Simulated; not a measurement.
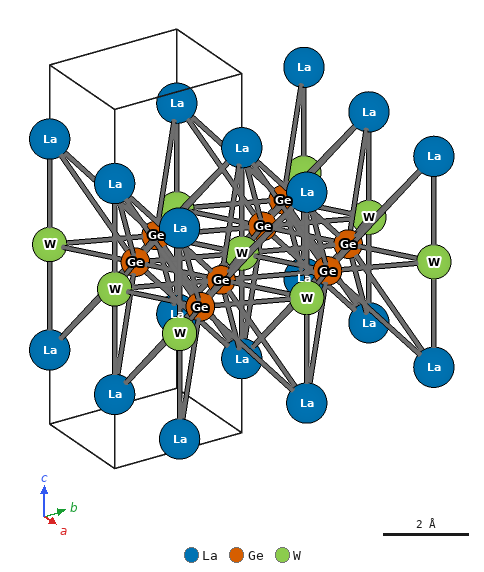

Solid La$_{2}$Ge$_{2}$W (a generated structure, set up in P6/mmm), before the relaxation. Style: ball-and-stick. Shown: the cell of the calculation, repeated 2 × 2 × 1 with one cell outlined, slightly off an axis.

Level of theory: DFT PBE, scalar-relativistic, plane waves, PAW.

Input
```yaml
crystal:
  lattice:
    - [4.6496076039, 0.0, 0.0]
    - [-2.324803802, 4.0266783026, 0.0]
    - [0.0, 0.0, 8.8048676917]
  atoms:
    - { symbol: La, position: [0.0, 0.0, 0.206373312] }
    - { symbol: La, position: [0.0, 0.0, 0.793626688] }
    - { symbol: Ge, position: [0.3333333333, 0.6666666667, 0.5] }
    - { symbol: Ge, position: [0.6666666667, 0.3333333333, 0.5] }
    - { symbol: W, position: [0.0, 0.0, 0.5] }
basis:
  ecutwfc: 420
kpoints:
  mp_grid: { grid: [12, 12, 4] }
hamiltonian:
  xc: pbe
scf:
  occupations: { method: gaussian, width: 0.1 }
output:
  forces: true
  stress: true
  eigenvalues: true
  write_density: true
  write_potential: true
  elf: true
  volumetric_format: npy
relax:
  adjacent_minimum: "off"
  f_tol: 0.01
  max_steps: 80
  cell: { stress_tol: 0.05 }
```

Command:
```bash
dft run input.yaml --threads 1 --pin off --max-ram 2560MiB --backend cpu --events-out ev --progress --plain --runs-dir out
```

> Predict the outcome.

The energy falls by 4.2 meV per cell of the calculation in 2 accepted moves (4 points after the start). The largest force component goes from 0.087 to 0.0015 eV/Å. Pressure: 0.05 GPa at the start and 0.01 GPa at the end. The line search rejected the trial step at point 1 of the run. At 1 point the geometry stayed and the basis and grid were re-selected for the new cell (energy shift of 0.1 meV per cell of the calculation at most each time). The largest moves relative to the cell, 0.026 Å, are those of La1 and La2. La2 goes along +c. Ge and W stay in place. The drawn cell changes as follows: a = b 4.650 → 4.655 Å (+0.1 %), c 8.805 → 8.722 Å (−0.9 %); the volume changes by −0.7 %. Some distances before and after: La1–La2 3.634 → 3.547 Å. The space group stays P6/mmm (No. 191). Cost: 91 s on 1 thread of Intel(R) Xeon(R) 6975P-C (Granite Rapids), on a shared host, peak memory 0.68 GiB.

Final geometry:

```
La Ge W
1.0
     4.65485    0.00000    0.00000
    -2.32743    4.03122    0.00000
     0.00000    0.00000    8.72161
La Ge W
2 2 1
Cartesian
  -2.3274 4.0312 1.7737
  -2.3274 4.0312 6.9479
  0.0000 2.6875 4.3608
  2.3274 1.3437 4.3608
  -2.3274 4.0312 4.3608
```

After the run, drawn alike:

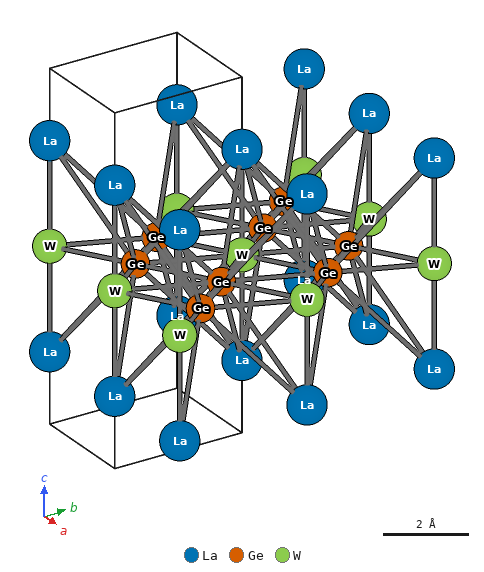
